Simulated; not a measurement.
## Molecular dynamics, with input and output: C$_{2}$H$_{8}$AlNS (part 1 of 4)

- system: C$_{2}$H$_{8}$AlNS
- method: RKS PBE0-D4/def2-SVP

It belongs to a series of runs on one base structure; here: dynamics from the highest image of the converged band. Figures and captions count atoms from 1; the log counts them from 0 in places.

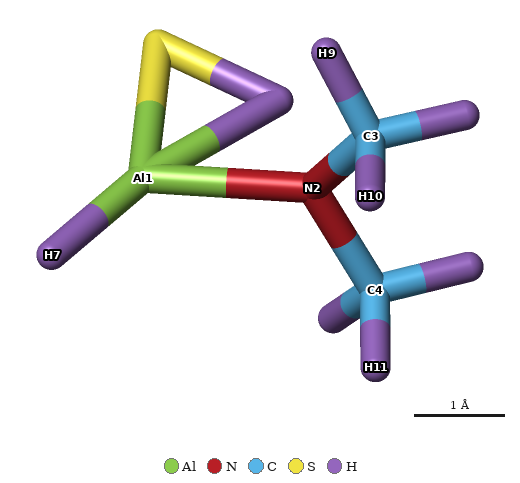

The starting structure (stick view, seen at an oblique angle; atoms are numbered from 1 in the order of the input). Sticks mark near contacts. Bond lengths as drawn: Al–H 1.58 to 1.94 Å, Al–N 1.91 Å, Al–S 2.11 Å, C–H 1.10 to 1.11 Å, C–N 1.45 Å and H–S 1.62 Å.

## The input
```yaml
crystal:
  periodic: [false, false, false]
  atoms:
    - { symbol: Al, position_ang: [-0.835761, 1.466423, 0.863529] }
    - { symbol: "N", position_ang: [-0.02535, 0.014529, -0.080377] }
    - { symbol: C, position_ang: [1.41321, 0.001633, -0.267449] }
    - { symbol: C, position_ang: [-0.608, -1.312905, -0.013897] }
    - { symbol: S, position_ang: [-1.563925, 2.281197, -0.938336] }
    - { symbol: H, position_ang: [-0.706638, 0.906403, -0.988749] }
    - { symbol: H, position_ang: [-0.779151, 1.662303, 2.429274] }
    - { symbol: H, position_ang: [1.690731, -0.611889, -1.143314] }
    - { symbol: H, position_ang: [1.780232, 1.024757, -0.453196] }
    - { symbol: H, position_ang: [1.955929, -0.402987, 0.607587] }
    - { symbol: H, position_ang: [-0.29043, -1.873468, 0.885381] }
    - { symbol: H, position_ang: [-1.708265, -1.24492, -0.002531] }
    - { symbol: H, position_ang: [-0.322583, -1.910976, -0.897724] }
basis:
  gaussian: { orbitals: def2-SVP }
hamiltonian:
  xc: pbe0
  dispersion: d4
md:
  timestep: 0.5
  n_steps: 200
  ensemble: nve
  temperature: 300.0
  initial_velocities: maxwell_boltzmann
  seed: 2749
```

Run as:
```bash
dft run input.yaml --threads 2 --pin off --max-ram 3072MiB --backend cpu --events-out ev --progress --plain --runs-dir out
```

## What the program printed
```
Engine: dft, x86_64-unknown-linux-gnu
Functional definition: PBE0
  parameter a = 0.25
  parameter kappa = 0.804
  parameter beta = 0.06672455060314922
  exchange = (1 - a)*pbe_x(kappa = kappa, mu = beta*pi^2/3) + a*exact_x
  correlation = pbe_c(beta = beta)
1276 factors; integrals over basis functions are off by at most 4.3e-4 eV
mean field evaluation 1: about -21102.0286 eV, gradient 4.8e1 eV
mean field evaluation 2: about -21097.1701 eV, gradient 6.6e1 eV
mean field evaluation 4: about -21107.8582 eV, gradient 3.2e0 eV
mean field evaluation 8: about -21107.9126 eV, gradient 4.4e-2 eV
mean field evaluation 16: about -21107.9126 eV, gradient 3.5e-5 eV
mean field -21107.91255806 eV, -775.7014790516 hartree, gradient 3.5e-5 eV, S^2 0.000000; 0 other end points of the search recorded, 0 dependent functions left out
the calculation of the forces begins
reference -21107.91258771 eV, -775.7014801413 hartree; 28, 28 occupied and 90, 90 virtual orbitals, 1276 factors
md step     0: t =     0.00 fs  T =   300.0 K  F+E_penalty+E_count = -21108.17092021 eV  E_kin = 0.426558 eV  conserved = -21107.74436221 eV  (26 SCF iters)
these checks for a lower state are left out or cut short: starts, cluster_reference, orbital_swaps, neighbouring_geometries, increment
1276 factors; integrals over basis functions are off by at most 4.2e-4 eV
mean field -21107.90473840 eV, -775.7011916846 hartree, gradient 8.9e-6 eV, S^2 0.000000; 0 other end points of the search recorded, 0 dependent functions left out
the calculation of the forces begins
reference -21107.90476812 eV, -775.7011927768 hartree; 28, 28 occupied and 90, 90 virtual orbitals, 1276 factors
md step     1: t =     0.50 fs  T =   294.7 K  F+E_penalty+E_count = -21108.16326845 eV  E_kin = 0.418988 eV  conserved = -21107.74428041 eV  (31 SCF iters)
[... from here on the SCF iterations and repeated set-up lines of each step are left out, up to the last step ...]
md step     2: t =     1.00 fs  T =   279.8 K  F+E_penalty+E_count = -21108.14183558 eV  E_kin = 0.397862 eV  conserved = -21107.74397333 eV  (31 SCF iters)
md step     3: t =     1.50 fs  T =   258.8 K  F+E_penalty+E_count = -21108.11156178 eV  E_kin = 0.368036 eV  conserved = -21107.74352625 eV  (31 SCF iters)
md step     4: t =     2.00 fs  T =   236.6 K  F+E_penalty+E_count = -21108.07951708 eV  E_kin = 0.336434 eV  conserved = -21107.74308312 eV  (31 SCF iters)
md step     5: t =     2.50 fs  T =   217.9 K  F+E_penalty+E_count = -21108.05266205 eV  E_kin = 0.309871 eV  conserved = -21107.74279131 eV  (31 SCF iters)
md step     6: t =     3.00 fs  T =   206.0 K  F+E_penalty+E_count = -21108.03558477 eV  E_kin = 0.292850 eV  conserved = -21107.74273479 eV  (26 SCF iters)
md step     7: t =     3.50 fs  T =   201.4 K  F+E_penalty+E_count = -21108.02922005 eV  E_kin = 0.286326 eV  conserved = -21107.74289437 eV  (31 SCF iters)
md step     8: t =     4.00 fs  T =   202.5 K  F+E_penalty+E_count = -21108.03112625 eV  E_kin = 0.287961 eV  conserved = -21107.74316507 eV  (31 SCF iters)
md step     9: t =     4.50 fs  T =   206.5 K  F+E_penalty+E_count = -21108.03708682 eV  E_kin = 0.293675 eV  conserved = -21107.74341222 eV  (31 SCF iters)
md step    10: t =     5.00 fs  T =   210.8 K  F+E_penalty+E_count = -21108.04319276 eV  E_kin = 0.299661 eV  conserved = -21107.74353140 eV  (31 SCF iters)
md step    11: t =     5.50 fs  T =   213.8 K  F+E_penalty+E_count = -21108.04749448 eV  E_kin = 0.304012 eV  conserved = -21107.74348272 eV  (31 SCF iters)
md step    12: t =     6.00 fs  T =   216.2 K  F+E_penalty+E_count = -21108.05069733 eV  E_kin = 0.307410 eV  conserved = -21107.74328711 eV  (31 SCF iters)
md step    13: t =     6.50 fs  T =   220.0 K  F+E_penalty+E_count = -21108.05587773 eV  E_kin = 0.312866 eV  conserved = -21107.74301204 eV  (31 SCF iters)
md step    14: t =     7.00 fs  T =   228.4 K  F+E_penalty+E_count = -21108.06745297 eV  E_kin = 0.324699 eV  conserved = -21107.74275395 eV  (30 SCF iters)
md step    15: t =     7.50 fs  T =   244.1 K  F+E_penalty+E_count = -21108.08968922 eV  E_kin = 0.347065 eV  conserved = -21107.74262407 eV  (30 SCF iters)
md step    16: t =     8.00 fs  T =   268.8 K  F+E_penalty+E_count = -21108.12498448 eV  E_kin = 0.382248 eV  conserved = -21107.74273664 eV  (30 SCF iters)
md step    17: t =     8.50 fs  T =   301.7 K  F+E_penalty+E_count = -21108.17215927 eV  E_kin = 0.428971 eV  conserved = -21107.74318866 eV  (28 SCF iters)
md step    18: t =     9.00 fs  T =   338.4 K  F+E_penalty+E_count = -21108.22511285 eV  E_kin = 0.481093 eV  conserved = -21107.74401989 eV  (30 SCF iters)
md step    19: t =     9.50 fs  T =   370.9 K  F+E_penalty+E_count = -21108.27247659 eV  E_kin = 0.527335 eV  conserved = -21107.74514136 eV  (30 SCF iters, 3 dispersion substeps)
md step    20: t =    10.00 fs  T =   389.0 K  F+E_penalty+E_count = -21108.29931784 eV  E_kin = 0.553083 eV  conserved = -21107.74623499 eV  (30 SCF iters, 3 dispersion substeps)
md step    21: t =    10.50 fs  T =   383.7 K  F+E_penalty+E_count = -21108.29222742 eV  E_kin = 0.545521 eV  conserved = -21107.74670626 eV  (30 SCF iters, 3 dispersion substeps)
md step    22: t =    11.00 fs  T =   353.2 K  F+E_penalty+E_count = -21108.24805917 eV  E_kin = 0.502138 eV  conserved = -21107.74592117 eV  (30 SCF iters, 3 dispersion substeps)
md step    23: t =    11.50 fs  T =   308.3 K  F+E_penalty+E_count = -21108.18232339 eV  E_kin = 0.438429 eV  conserved = -21107.74389427 eV  (30 SCF iters, 3 dispersion substeps)
md step    24: t =    12.00 fs  T =   271.2 K  F+E_penalty+E_count = -21108.12744109 eV  E_kin = 0.385578 eV  conserved = -21107.74186319 eV  (30 SCF iters, 3 dispersion substeps)
md step    25: t =    12.50 fs  T =   262.1 K  F+E_penalty+E_count = -21108.11410244 eV  E_kin = 0.372613 eV  conserved = -21107.74148942 eV  (30 SCF iters, 3 dispersion substeps)
md step    26: t =    13.00 fs  T =   284.8 K  F+E_penalty+E_count = -21108.14792477 eV  E_kin = 0.404883 eV  conserved = -21107.74304181 eV  (31 SCF iters, 3 dispersion substeps)
md step    27: t =    13.50 fs  T =   323.9 K  F+E_penalty+E_count = -21108.20571782 eV  E_kin = 0.460577 eV  conserved = -21107.74514120 eV  (31 SCF iters, 3 dispersion substeps)
md step    28: t =    14.00 fs  T =   357.5 K  F+E_penalty+E_count = -21108.25473566 eV  E_kin = 0.508315 eV  conserved = -21107.74642079 eV  (30 SCF iters, 3 dispersion substeps)
md step    29: t =    14.50 fs  T =   370.2 K  F+E_penalty+E_count = -21108.27292769 eV  E_kin = 0.526345 eV  conserved = -21107.74658284 eV  (30 SCF iters, 3 dispersion substeps)
md step    30: t =    15.00 fs  T =   357.8 K  F+E_penalty+E_count = -21108.25475929 eV  E_kin = 0.508737 eV  conserved = -21107.74602218 eV  (30 SCF iters, 3 dispersion substeps)
md step    31: t =    15.50 fs  T =   324.4 K  F+E_penalty+E_count = -21108.20644390 eV  E_kin = 0.461268 eV  conserved = -21107.74517621 eV  (30 SCF iters, 3 dispersion substeps)
md step    32: t =    16.00 fs  T =   278.0 K  F+E_penalty+E_count = -21108.13962692 eV  E_kin = 0.395340 eV  conserved = -21107.74428651 eV  (31 SCF iters, 3 dispersion substeps)
md step    33: t =    16.50 fs  T =   227.9 K  F+E_penalty+E_count = -21108.06748087 eV  E_kin = 0.324030 eV  conserved = -21107.74345038 eV  (31 SCF iters, 3 dispersion substeps)
md step    34: t =    17.00 fs  T =   183.0 K  F+E_penalty+E_count = -21108.00287514 eV  E_kin = 0.260158 eV  conserved = -21107.74271702 eV  (31 SCF iters, 3 dispersion substeps)
md step    35: t =    17.50 fs  T =   151.3 K  F+E_penalty+E_count = -21107.95732426 eV  E_kin = 0.215183 eV  conserved = -21107.74214123 eV  (31 SCF iters, 3 dispersion substeps)
md step    36: t =    18.00 fs  T =   139.3 K  F+E_penalty+E_count = -21107.93993008 eV  E_kin = 0.198134 eV  conserved = -21107.74179579 eV  (28 SCF iters, 3 dispersion substeps)
md step    37: t =    18.50 fs  T =   150.8 K  F+E_penalty+E_count = -21107.95612976 eV  E_kin = 0.214369 eV  conserved = -21107.74176101 eV  (25 SCF iters, 3 dispersion substeps)
md step    38: t =    19.00 fs  T =   185.9 K  F+E_penalty+E_count = -21108.00639748 eV  E_kin = 0.264287 eV  conserved = -21107.74211048 eV  (31 SCF iters, 3 dispersion substeps)
md step    39: t =    19.50 fs  T =   240.7 K  F+E_penalty+E_count = -21108.08515615 eV  E_kin = 0.342265 eV  conserved = -21107.74289140 eV  (31 SCF iters, 3 dispersion substeps)
md step    40: t =    20.00 fs  T =   306.7 K  F+E_penalty+E_count = -21108.18020330 eV  E_kin = 0.436103 eV  conserved = -21107.74410010 eV  (31 SCF iters, 3 dispersion substeps)
md step    41: t =    20.50 fs  T =   371.0 K  F+E_penalty+E_count = -21108.27307554 eV  E_kin = 0.527448 eV  conserved = -21107.74562722 eV  (30 SCF iters, 3 dispersion substeps)
md step    42: t =    21.00 fs  T =   417.8 K  F+E_penalty+E_count = -21108.34122576 eV  E_kin = 0.594081 eV  conserved = -21107.74714513 eV  (30 SCF iters, 3 dispersion substeps)
md step    43: t =    21.50 fs  T =   432.9 K  F+E_penalty+E_count = -21108.36357709 eV  E_kin = 0.615582 eV  conserved = -21107.74799460 eV  (30 SCF iters, 3 dispersion substeps)
md step    44: t =    22.00 fs  T =   410.3 K  F+E_penalty+E_count = -21108.33068431 eV  E_kin = 0.583359 eV  conserved = -21107.74732502 eV  (30 SCF iters, 3 dispersion substeps)
md step    45: t =    22.50 fs  T =   359.9 K  F+E_penalty+E_count = -21108.25659389 eV  E_kin = 0.511741 eV  conserved = -21107.74485325 eV  (30 SCF iters, 3 dispersion substeps)
md step    46: t =    23.00 fs  T =   308.9 K  F+E_penalty+E_count = -21108.18104488 eV  E_kin = 0.439175 eV  conserved = -21107.74186980 eV  (31 SCF iters, 3 dispersion substeps)
md step    47: t =    23.50 fs  T =   287.3 K  F+E_penalty+E_count = -21108.14923063 eV  E_kin = 0.408514 eV  conserved = -21107.74071713 eV  (31 SCF iters, 3 dispersion substeps)
md step    48: t =    24.00 fs  T =   306.8 K  F+E_penalty+E_count = -21108.17846483 eV  E_kin = 0.436194 eV  conserved = -21107.74227043 eV  (31 SCF iters, 3 dispersion substeps)
md step    49: t =    24.50 fs  T =   352.3 K  F+E_penalty+E_count = -21108.24588093 eV  E_kin = 0.500974 eV  conserved = -21107.74490694 eV  (30 SCF iters, 3 dispersion substeps)
md step    50: t =    25.00 fs  T =   396.7 K  F+E_penalty+E_count = -21108.31066930 eV  E_kin = 0.564029 eV  conserved = -21107.74664026 eV  (30 SCF iters, 3 dispersion substeps)
md step    51: t =    25.50 fs  T =   419.2 K  F+E_penalty+E_count = -21108.34303311 eV  E_kin = 0.596111 eV  conserved = -21107.74692250 eV  (30 SCF iters, 3 dispersion substeps)
md step    52: t =    26.00 fs  T =   413.5 K  F+E_penalty+E_count = -21108.33420306 eV  E_kin = 0.587935 eV  conserved = -21107.74626823 eV  (30 SCF iters, 3 dispersion substeps)
md step    53: t =    26.50 fs  T =   383.4 K  F+E_penalty+E_count = -21108.29049384 eV  E_kin = 0.545198 eV  conserved = -21107.74529566 eV  (30 SCF iters, 3 dispersion substeps)
md step    54: t =    27.00 fs  T =   337.7 K  F+E_penalty+E_count = -21108.22449469 eV  E_kin = 0.480150 eV  conserved = -21107.74434480 eV  (30 SCF iters, 3 dispersion substeps)
md step    55: t =    27.50 fs  T =   285.6 K  F+E_penalty+E_count = -21108.14964399 eV  E_kin = 0.406110 eV  conserved = -21107.74353382 eV  (28 SCF iters, 3 dispersion substeps)
md step    56: t =    28.00 fs  T =   235.7 K  F+E_penalty+E_count = -21108.07797464 eV  E_kin = 0.335079 eV  conserved = -21107.74289536 eV  (31 SCF iters, 3 dispersion substeps)
md step    57: t =    28.50 fs  T =   194.7 K  F+E_penalty+E_count = -21108.01925531 eV  E_kin = 0.276808 eV  conserved = -21107.74244692 eV  (31 SCF iters, 3 dispersion substeps)
md step    58: t =    29.00 fs  T =   167.6 K  F+E_penalty+E_count = -21107.98048371 eV  E_kin = 0.238280 eV  conserved = -21107.74220334 eV  (26 SCF iters, 3 dispersion substeps)
md step    59: t =    29.50 fs  T =   157.1 K  F+E_penalty+E_count = -21107.96551420 eV  E_kin = 0.223348 eV  conserved = -21107.74216580 eV  (26 SCF iters, 3 dispersion substeps)
md step    60: t =    30.00 fs  T =   163.6 K  F+E_penalty+E_count = -21107.97495975 eV  E_kin = 0.232646 eV  conserved = -21107.74231378 eV  (25 SCF iters, 3 dispersion substeps)
md step    61: t =    30.50 fs  T =   185.6 K  F+E_penalty+E_count = -21108.00648010 eV  E_kin = 0.263871 eV  conserved = -21107.74260898 eV  (25 SCF iters, 3 dispersion substeps)
md step    62: t =    31.00 fs  T =   219.7 K  F+E_penalty+E_count = -21108.05538943 eV  E_kin = 0.312380 eV  conserved = -21107.74300926 eV  (31 SCF iters, 3 dispersion substeps)
md step    63: t =    31.50 fs  T =   261.5 K  F+E_penalty+E_count = -21108.11536508 eV  E_kin = 0.371878 eV  conserved = -21107.74348706 eV  (30 SCF iters, 3 dispersion substeps)
md step    64: t =    32.00 fs  T =   305.9 K  F+E_penalty+E_count = -21108.17898715 eV  E_kin = 0.434945 eV  conserved = -21107.74404242 eV  (30 SCF iters, 3 dispersion substeps)
md step    65: t =    32.50 fs  T =   346.9 K  F+E_penalty+E_count = -21108.23790852 eV  E_kin = 0.493206 eV  conserved = -21107.74470207 eV  (30 SCF iters, 3 dispersion substeps)
md step    66: t =    33.00 fs  T =   377.8 K  F+E_penalty+E_count = -21108.28268567 eV  E_kin = 0.537201 eV  conserved = -21107.74548493 eV  (30 SCF iters, 3 dispersion substeps)
md step    67: t =    33.50 fs  T =   391.4 K  F+E_penalty+E_count = -21108.30286233 eV  E_kin = 0.556570 eV  conserved = -21107.74629251 eV  (29 SCF iters, 3 dispersion substeps)
md step    68: t =    34.00 fs  T =   381.3 K  F+E_penalty+E_count = -21108.28889658 eV  E_kin = 0.542149 eV  conserved = -21107.74674742 eV  (30 SCF iters, 3 dispersion substeps)
md step    69: t =    34.50 fs  T =   345.9 K  F+E_penalty+E_count = -21108.23803617 eV  E_kin = 0.491857 eV  conserved = -21107.74617936 eV  (30 SCF iters, 3 dispersion substeps)
md step    70: t =    35.00 fs  T =   295.0 K  F+E_penalty+E_count = -21108.16360160 eV  E_kin = 0.419427 eV  conserved = -21107.74417415 eV  (30 SCF iters, 3 dispersion substeps)
md step    71: t =    35.50 fs  T =   251.4 K  F+E_penalty+E_count = -21108.09912885 eV  E_kin = 0.357508 eV  conserved = -21107.74162109 eV  (30 SCF iters, 3 dispersion substeps)
md step    72: t =    36.00 fs  T =   241.2 K  F+E_penalty+E_count = -21108.08360282 eV  E_kin = 0.342923 eV  conserved = -21107.74067989 eV  (31 SCF iters, 3 dispersion substeps)
md step    73: t =    36.50 fs  T =   273.0 K  F+E_penalty+E_count = -21108.13062797 eV  E_kin = 0.388141 eV  conserved = -21107.74248729 eV  (31 SCF iters, 3 dispersion substeps)
md step    74: t =    37.00 fs  T =   328.9 K  F+E_penalty+E_count = -21108.21312320 eV  E_kin = 0.467584 eV  conserved = -21107.74553939 eV  (31 SCF iters, 3 dispersion substeps)
md step    75: t =    37.50 fs  T =   377.6 K  F+E_penalty+E_count = -21108.28438541 eV  E_kin = 0.536856 eV  conserved = -21107.74752966 eV  (27 SCF iters, 3 dispersion substeps)
md step    76: t =    38.00 fs  T =   396.5 K  F+E_penalty+E_count = -21108.31140263 eV  E_kin = 0.563763 eV  conserved = -21107.74763987 eV  (30 SCF iters, 3 dispersion substeps)
md step    77: t =    38.50 fs  T =   381.3 K  F+E_penalty+E_count = -21108.28861999 eV  E_kin = 0.542147 eV  conserved = -21107.74647318 eV  (30 SCF iters, 3 dispersion substeps)
md step    78: t =    39.00 fs  T =   341.7 K  F+E_penalty+E_count = -21108.23075772 eV  E_kin = 0.485826 eV  conserved = -21107.74493161 eV  (31 SCF iters, 3 dispersion substeps)
md step    79: t =    39.50 fs  T =   292.7 K  F+E_penalty+E_count = -21108.15976585 eV  E_kin = 0.416169 eV  conserved = -21107.74359657 eV  (31 SCF iters, 3 dispersion substeps)
md step    80: t =    40.00 fs  T =   248.2 K  F+E_penalty+E_count = -21108.09561311 eV  E_kin = 0.352924 eV  conserved = -21107.74268914 eV  (32 SCF iters, 3 dispersion substeps)
md step    81: t =    40.50 fs  T =   218.1 K  F+E_penalty+E_count = -21108.05232874 eV  E_kin = 0.310116 eV  conserved = -21107.74221246 eV  (31 SCF iters, 3 dispersion substeps)
md step    82: t =    41.00 fs  T =   207.8 K  F+E_penalty+E_count = -21108.03748368 eV  E_kin = 0.295399 eV  conserved = -21107.74208512 eV  (26 SCF iters, 3 dispersion substeps)
md step    83: t =    41.50 fs  T =   218.7 K  F+E_penalty+E_count = -21108.05317771 eV  E_kin = 0.310957 eV  conserved = -21107.74222052 eV  (25 SCF iters, 3 dispersion substeps)
md step    84: t =    42.00 fs  T =   249.5 K  F+E_penalty+E_count = -21108.09727554 eV  E_kin = 0.354708 eV  conserved = -21107.74256758 eV  (31 SCF iters, 3 dispersion substeps)
md step    85: t =    42.50 fs  T =   296.2 K  F+E_penalty+E_count = -21108.16421673 eV  E_kin = 0.421090 eV  conserved = -21107.74312671 eV  (31 SCF iters, 3 dispersion substeps)
md step    86: t =    43.00 fs  T =   352.5 K  F+E_penalty+E_count = -21108.24513135 eV  E_kin = 0.501185 eV  conserved = -21107.74394649 eV  (31 SCF iters, 3 dispersion substeps)
md step    87: t =    43.50 fs  T =   409.5 K  F+E_penalty+E_count = -21108.32734358 eV  E_kin = 0.582258 eV  conserved = -21107.74508568 eV  (31 SCF iters, 3 dispersion substeps)
md step    88: t =    44.00 fs  T =   455.3 K  F+E_penalty+E_count = -21108.39392953 eV  E_kin = 0.647433 eV  conserved = -21107.74649657 eV  (30 SCF iters, 3 dispersion substeps)
md step    89: t =    44.50 fs  T =   476.4 K  F+E_penalty+E_count = -21108.42517352 eV  E_kin = 0.677381 eV  conserved = -21107.74779214 eV  (30 SCF iters, 3 dispersion substeps)
md step    90: t =    45.00 fs  T =   462.2 K  F+E_penalty+E_count = -21108.40520040 eV  E_kin = 0.657152 eV  conserved = -21107.74804885 eV  (31 SCF iters, 3 dispersion substeps)
md step    91: t =    45.50 fs  T =   414.7 K  F+E_penalty+E_count = -21108.33581115 eV  E_kin = 0.589605 eV  conserved = -21107.74620577 eV  (30 SCF iters, 3 dispersion substeps)
md step    92: t =    46.00 fs  T =   357.0 K  F+E_penalty+E_count = -21108.25015005 eV  E_kin = 0.507554 eV  conserved = -21107.74259609 eV  (31 SCF iters, 3 dispersion substeps)
md step    93: t =    46.50 fs  T =   326.7 K  F+E_penalty+E_count = -21108.20449397 eV  E_kin = 0.464453 eV  conserved = -21107.74004112 eV  (28 SCF iters, 3 dispersion substeps)
md step    94: t =    47.00 fs  T =   348.4 K  F+E_penalty+E_count = -21108.23665345 eV  E_kin = 0.495399 eV  conserved = -21107.74125472 eV  (31 SCF iters, 3 dispersion substeps)
md step    95: t =    47.50 fs  T =   410.5 K  F+E_penalty+E_count = -21108.32868066 eV  E_kin = 0.583623 eV  conserved = -21107.74505802 eV  (31 SCF iters, 3 dispersion substeps)
md step    96: t =    48.00 fs  T =   474.8 K  F+E_penalty+E_count = -21108.42306185 eV  E_kin = 0.675079 eV  conserved = -21107.74798329 eV  (30 SCF iters, 3 dispersion substeps)
md step    97: t =    48.50 fs  T =   508.8 K  F+E_penalty+E_count = -21108.47178518 eV  E_kin = 0.723382 eV  conserved = -21107.74840362 eV  (30 SCF iters, 3 dispersion substeps)
md step    98: t =    49.00 fs  T =   503.3 K  F+E_penalty+E_count = -21108.46259680 eV  E_kin = 0.715559 eV  conserved = -21107.74703734 eV  (30 SCF iters, 3 dispersion substeps)
md step    99: t =    49.50 fs  T =   468.6 K  F+E_penalty+E_count = -21108.41144322 eV  E_kin = 0.666267 eV  conserved = -21107.74517585 eV  (30 SCF iters, 3 dispersion substeps)
```

Timing: the PBE0-D4/def2-SVP dynamics run behind this (13 atoms in its input) needed 7.6 min (wall time) on 2 threads of Intel Xeon Platinum 8488C (Sapphire Rapids), with a peak memory of 0.3 GiB. The host was shared, so the time is rough. The program was a development build.
